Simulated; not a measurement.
# C$_{2}$H$_{10}$N$_{2}$OSi$_{2}$: what the fields show

```yaml
atoms:
  - { symbol: C, position_ang: [1.8978, -1.1804, 3.0007] }
  - { symbol: C, position_ang: [0.8261, -0.8898, 1.9645] }
  - { symbol: N, position_ang: [-0.3050, 0.5013, -0.9795] }
  - { symbol: N, position_ang: [-1.9785, 0.6976, 0.7379] }
  - { symbol: O, position_ang: [0.7580, 0.5179, 1.7376] }
  - { symbol: Si, position_ang: [-0.2974, 1.1990, 0.6333] }
  - { symbol: Si, position_ang: [-2.0054, 0.0570, -0.9006] }
  - { symbol: H, position_ang: [2.8863, -0.8208, 2.6512] }
  - { symbol: H, position_ang: [1.6665, -0.6673, 3.9556] }
  - { symbol: H, position_ang: [1.9692, -2.2695, 3.1959] }
  - { symbol: H, position_ang: [1.0511, -1.4181, 1.0087] }
  - { symbol: H, position_ang: [-0.1651, -1.2666, 2.3088] }
  - { symbol: H, position_ang: [0.0099, 2.6557, 0.7681] }
  - { symbol: H, position_ang: [0.3912, 0.4590, -1.7193] }
  - { symbol: H, position_ang: [-2.3042, -1.4176, -1.0257] }
  - { symbol: H, position_ang: [-2.9149, 0.7757, -1.8667] }
  - { symbol: H, position_ang: [-2.7035, 0.8516, 1.4342] }
```

Geometry: PBE-D3(BJ)/def2-SVP.

Level of theory: isolated molecule in a Gaussian basis; Kohn-Sham density functional theory, functional PBE0.

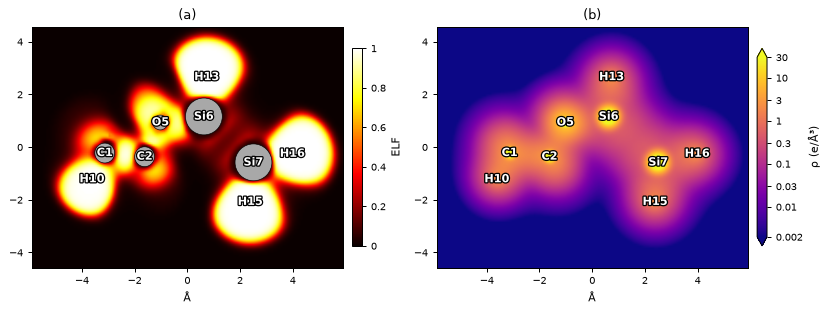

Figure 1. (a) ELF; (b) electron density on the plane of atoms C2, O5 and Si6. Grey discs cover the atomic cores in the ELF map.

> Read the bonding off the picture.

Atoms in the plane: C, O, Si and H. C–O (1.43 Å): ρ at the midpoint is about 1.9 e/Å³, with its minimum of 1.6 e/Å³ about 0.5 Å from C; the ELF peaks at about 0.90 between the atoms: a polar covalent bond. C–C (1.52 Å): ρ at the midpoint is about 1.7 e/Å³; the ELF peaks at about 0.95 between the atoms; localised, covalent bonding. Si–O (1.67 Å): the density is about 1.1 e/Å³ at the midpoint; the ELF peaks at about 0.90 between the atoms (a polar covalent bond). C–H (1.11 Å): the density is about 1.9 e/Å³ at the midpoint; the ELF climbs to about 1 towards the hydrogen, as it does in any bond to H: a covalent bond by its length. Si–H (1.49 Å): ρ is about 0.79 e/Å³ halfway; the ELF climbs to about 1 towards the hydrogen. The ELF also peaks beside O5, away from the bonds: lone-pair regions.

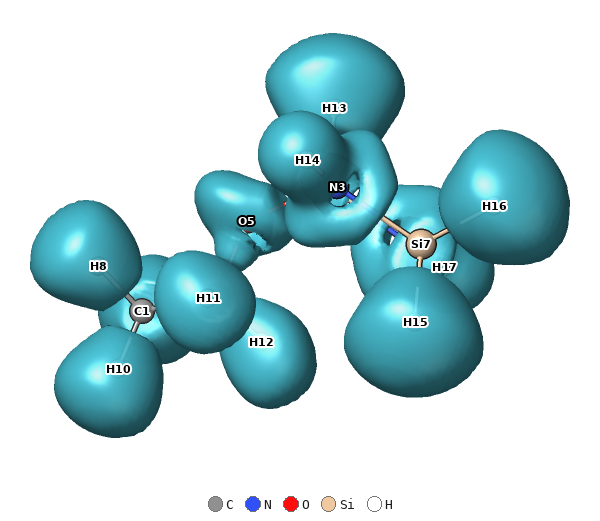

Figure 2. Isosurface of the electron localisation function at 0.75 (cyan), seen at a tilt. Only the valence region is drawn (cores and ρ < 0.01 e/Å³ removed).

> Identify the bonds, lone pairs and shells in this picture.

The ELF exceeds this value in one region between bonded C–C atoms (shared pairs), eight regions around hydrogen nuclei, one region on O in which the atom's valence shell and bonds are merged and two joined regions spread over several atoms (H, N), in which their bonds and any lone pairs are merged.

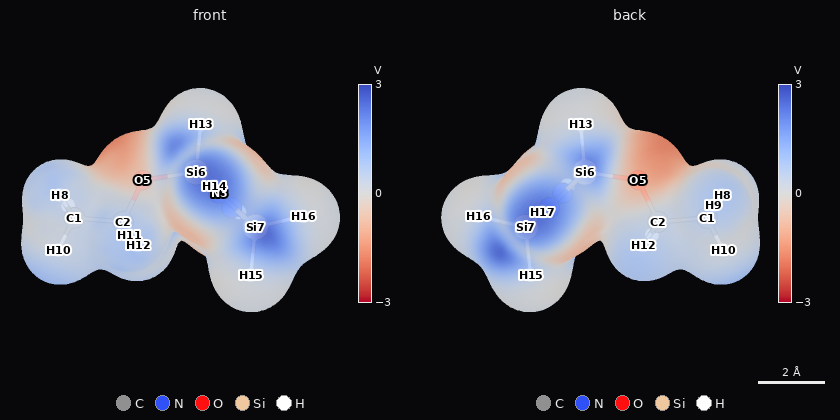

Figure 3. The electrostatic potential painted on the density surface at 0.004 e/bohr³, seen from the front and from behind; the colour scale runs from red (negative) to blue (positive).

> Describe the electrostatic potential map.

The most negative region (about −1.7 V, or −39 kcal/mol for a unit charge) lies over O5, the most positive (about +2.5 V, or +58 kcal/mol for a unit charge) over Si7, H14 and H17. O5 is a likely acceptor of a hydrogen bond.

The run behind this (17 atoms in its input) took 7.2 s of wall time on 4 threads of Arm Neoverse V1. Launch command: `dft run input.yaml --threads 4 --pin off --max-ram 7830MiB --events-out events.jsonl --progress --plain --runs-dir runs`. The host was shared, so the time is rough. The program was a development build.
